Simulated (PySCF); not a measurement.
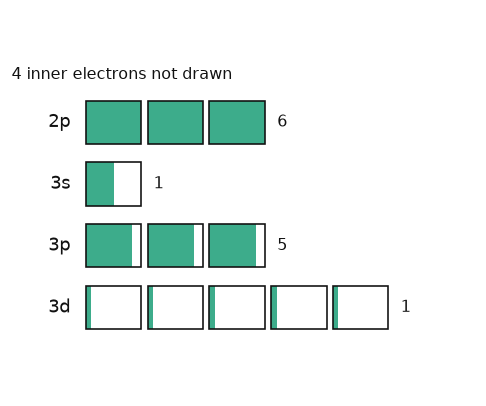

Fig. 1: The outer shells of the nominal configuration: a box for each of the 2l + 1 orbitals, shaded by the share of the shell that is filled, with the electron count at the right.

# Ar⁺: atomic calculation

Ar⁺, configuration 1s2 2s2 2p6 3s1 3p5 3d1, multiplicity 4. Level asked for: unrestricted M06-2X, dyall-acv3z, non-relativistic, point nucleus (PySCF).

The input:
```python
from pyscf import gto, scf, dft, mp, cc
import basis_set_exchange as bse
mol = gto.M(atom="Ar 0 0 0", charge=1, spin=3, symmetry="D2h",
            basis=gto.basis.parse(bse.get_basis("dyall-acv3z", elements=["Ar"], fmt="nwchem")))
mf = dft.UKS(mol, xc="M062X")
mf.irrep_nelec = {'Ag': (4, 2), 'B1u': (2, 1), 'B2u': (2, 2), 'B3u': (2, 2)}
mf.kernel()
```

The script is an equivalent of what the driver set up; the driver started from orbitals of its own, so the log can be shorter than this script's would be, and it computed the properties (radii, ⟨L²⟩, response) afterwards. It held the occupations shell by shell, which the script's counts by irreducible representation don't always enforce.

Hardware: 1 CPU thread, shared host.

Output (extracts):
```
damping factor = 0
level_shift factor = 0
DIIS = <class 'pyscf.scf.diis.CDIIS'>
diis_start_cycle = 1
diis_space = 10
diis_damp = 0
SCF conv_tol = 1e-09
SCF conv_tol_grad = None
number electrons alpha = 10  beta = 7
XC functionals = M062X
    Y. Zhao and D. G. Truhlar.,  Theor. Chem. Acc. 120, 215 (2008)
    Y. Zhao and D. G. Truhlar.,  Theor. Chem. Acc. 120, 215 (2008)
cycle= 1 E= -525.792904700885  delta_E= -0.0114  |g|= 0.0858  |ddm|= 0.12
cycle= 2 E= -525.793185806106  delta_E= -0.000281  |g|= 0.0132  |ddm|= 0.0377
cycle= 3 E= -525.793343202321  delta_E= -0.000157  |g|= 0.00634  |ddm|= 0.0304
cycle= 4 E= -525.793462334349  delta_E= -0.000119  |g|= 0.00381  |ddm|= 0.0251
cycle= 5 E= -525.793524978347  delta_E= -6.26e-05  |g|= 0.00387  |ddm|= 0.0133
cycle= 6 E= -525.792227433478  delta_E= 0.0013  |g|= 0.011  |ddm|= 0.308
cycle= 7 E= -525.792129274624  delta_E= 9.82e-05  |g|= 0.0124  |ddm|= 0.0294
cycle= 8 E= -525.791933457654  delta_E= 0.000196  |g|= 0.0176  |ddm|= 0.0522
cycle= 9 E= -525.791933015284  delta_E= 4.42e-07  |g|= 0.0176  |ddm|= 0.000906
cycle= 10 E= -525.791797191659  delta_E= 0.000136  |g|= 0.0157  |ddm|= 0.0956
[... 84 cycles left out ...]
cycle= 45 E= -525.791983452908  delta_E= -7.52e-05  |g|= 0.00645  |ddm|= 0.0479
cycle= 46 E= -525.792065623672  delta_E= -8.22e-05  |g|= 0.00718  |ddm|= 0.0493
cycle= 47 E= -525.792072478931  delta_E= -6.86e-06  |g|= 0.00291  |ddm|= 0.0315
cycle= 48 E= -525.792127445094  delta_E= -5.5e-05  |g|= 0.007  |ddm|= 0.0405
cycle= 49 E= -525.792183016385  delta_E= -5.56e-05  |g|= 0.00785  |ddm|= 0.0291
cycle= 50 E= -525.792135310721  delta_E= 4.77e-05  |g|= 0.00407  |ddm|= 0.0435
cycle= 51 E= -525.792048378728  delta_E= 8.69e-05  |g|= 0.00442  |ddm|= 0.0417
cycle= 52 E= -525.791947949343  delta_E= 0.0001  |g|= 0.00591  |ddm|= 0.0497
cycle= 53 E= -525.791883773967  delta_E= 6.42e-05  |g|= 0.00529  |ddm|= 0.0422
cycle= 54 E= -525.791506369044  delta_E= 0.000377
```

Outcome:

- outcome: not converged
- total energy: −525.791910 hartree
- kinetic energy: 525.243663 hartree
- ⟨S²⟩: 3.754
- ⟨L²⟩: 7.57
- SCF iterations: 170
- CPU time: 3.4 min (integrals apart)

What went wrong:

The run did not meet its convergence test in 170 iterations, so its last values are not results. This is not the ground configuration of the species. ⟨L²⟩ departs from that of the intended term, so the determinant mixes terms.
